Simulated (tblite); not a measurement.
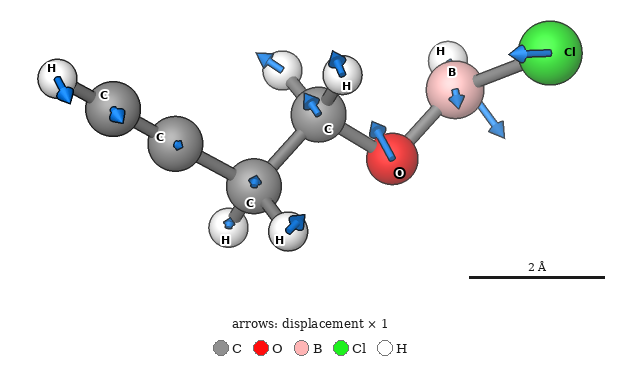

A relaxation of C4H6BClO. The starting structure is drawn; blue arrows show the displacements, at their true length. The two geometries are superimposed by the best rigid fit.

A ball-and-stick model, seen from a free direction.

Level of theory: tblite, GFN2-xTB geometry optimisation, gas phase. 

Q: Which element moves most?

A: Hydrogen: up to 1.49 Å, against 0.82 Å for oxygen.

Q: What happened in the run?

A: After 97 geometry steps the energy has fallen by 119.8 kJ/mol. An H atom moves most after the best rigid fit: 1.49 Å. Largest moves by element: H 1.49 Å, O 0.82 Å, Cl 0.75 Å, C 0.47 Å, B 0.33 Å. Near-neighbour distances that change, for instance: B–O 1.470 → 1.315 Å, B–Cl 1.850 → 1.739 Å, C–C 1.487 → 1.448 Å, C–H 1.116 → 1.094 Å. Among the angles between lasting bonds that change: C–O–B 108.2° → 127.3°, O–C–H 110.5° → 107.1°, O–B–Cl 119.9° → 122.9°. Among other motions, groups turn about B–O by about 90°, C–O by about 65°.

Run time: the GFN2-xTB geometry optimisation behind this (13 atoms in its input) took 0.94 s on one thread of Arm Neoverse N1, with a peak memory of 0.18 GiB. The host was shared, so the time is rough.
